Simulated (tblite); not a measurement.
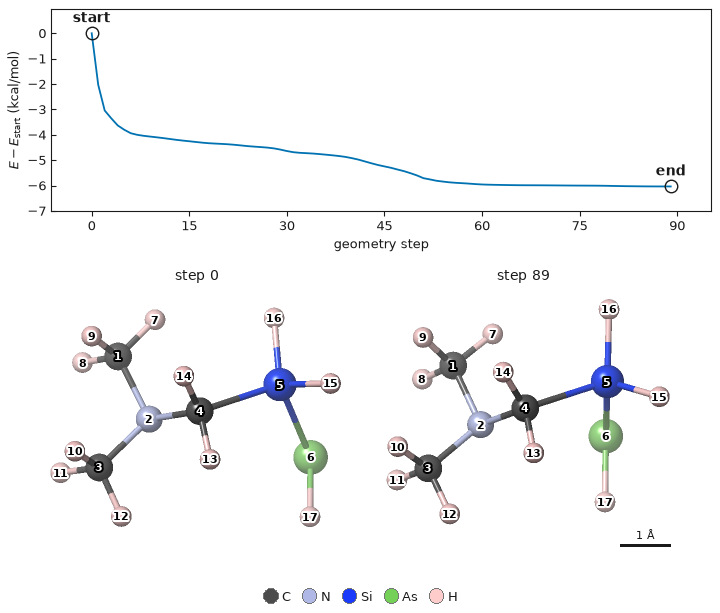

First and last geometry of a relaxation of C$_{3}$H$_{11}$AsNSi (multiplicity 2), with the history of the run. Style: ball-and-stick. Shown face on.

The calculation used GFN2-xTB geometry optimisation, gas phase (tblite). 

Read the history and describe the run.

It converged. The atom that moves furthest after the best rigid fit is H17 (0.88 Å). By element the largest moves are H 0.88 Å, As 0.79 Å, C 0.31 Å, N 0.19 Å, Si 0.13 Å. Among the contacts that change: As6–H17 1.568 → 1.506 Å, C4–Si5 1.865 → 1.916 Å, C4–H13 1.128 → 1.092 Å, C3–H11 1.119 → 1.090 Å. Among the angles between lasting bonds that change: As6–Si5–H15 109.8° → 119.5°, C4–Si5–As6 109.4° → 101.7°, Si5–C4–H14 110.2° → 114.6°. Among other motions, groups turn about C4–Si5 by about 25°. The energy falls by 6.04 kcal/mol in 89 geometry steps. Cost: 0.52 s on 1 thread of Arm Neoverse V2 (shared host).
